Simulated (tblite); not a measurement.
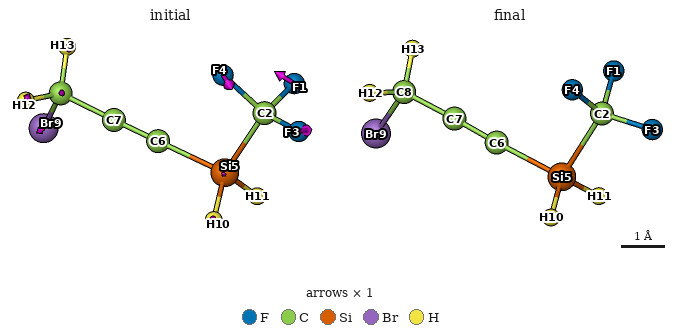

The structure of C$_{4}$H$_{4}$BrF$_{3}$Si before (left) and after (right) a relaxation, at one scale. The purple arrows give the displacements, at their true length.

Style: ball-and-stick. Shown at a tilt.

Computed with tblite, GFN2-xTB geometry optimisation, gas phase. 

Q: Summarise the run.

A: The energy falls by 0.423 eV in 87 geometry steps. The atom that moves furthest after the best rigid fit is F4 (0.70 Å). Largest moves by element: F 0.70 Å, H 0.26 Å, Br 0.22 Å, C 0.14 Å, Si 0.12 Å. Among the contacts that change: C2–Si5 1.885 → 1.953 Å, C2–F4 1.394 → 1.349 Å, C7–C8 1.470 → 1.433 Å, C8–H13 1.126 → 1.090 Å. Among the angles between lasting bonds that change: H10–Si5–H11 107.2° → 116.3°, F4–C2–Si5 105.8° → 112.9°, F3–C2–F4 112.5° → 106.0°. Among other motions, groups turn about C2–Si5 by about 30°. The run took 1.1 s on 1 thread of Arm Neoverse N1, on a shared host.
